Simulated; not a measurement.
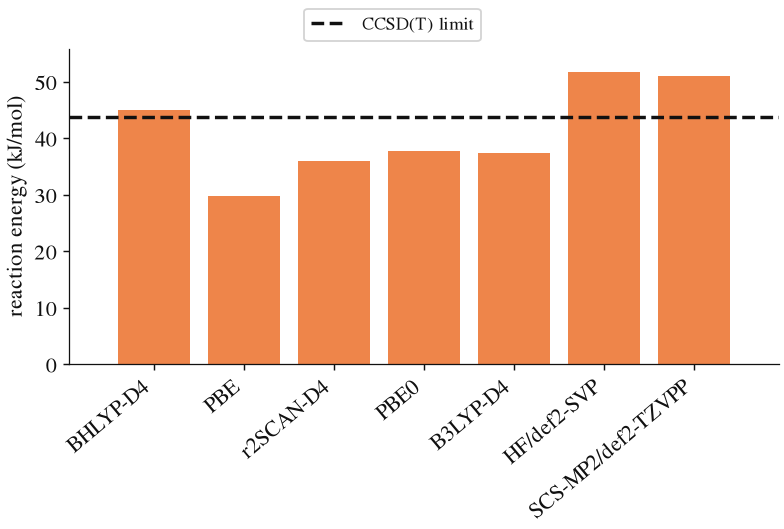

Electronic reaction energy of CH₆AlBO (B[CH2][AlH][OH]) + SiPH₃O (O1[SiH2]P1) → BSiPH₄O (B[SiH]1OP1) + CH₅AlO ([CH3][AlH][OH]) (SMILES in brackets) at several levels (functionals in def2-TZVPP unless a basis is named), isolated molecules at PBE0-D4 triple-zeta geometries, minima by their frequencies, no zero-point or thermal terms. The line is frozen-core CCSD(T) at the basis limit (MP2 extrapolated from triple and quadruple zeta, plus CCSD(T) less MP2 in a smaller set). No dispersion term is added to PBE and PBE0. The distance of HF/def2-SVP and SCS-MP2/def2-TZVPP to the limit includes basis error.

What do zero-point energy and temperature add?

Zero-point change 1.3 kJ/mol; at 298.15 K and 1 bar the CCSD(T) limit plus thermal terms gives an enthalpy of reaction of 46.5 and a free energy of 43.0 kJ/mol (harmonic PBE0-D4 modes, ideal gas).

Give the values.

```csv
level,kJ/mol,less CCSD(T) limit
BHLYP-D4,44.9,1.2
PBE,29.8,−13.9
r2SCAN-D4,36.1,−7.7
PBE0,37.8,−6.0
B3LYP-D4,37.5,−6.3
HF/def2-SVP,51.8,8.0
SCS-MP2/def2-TZVPP,51.0,7.2
CCSD(T) limit,43.7,0.0
```

Caveats: one conformer of each flexible molecule.
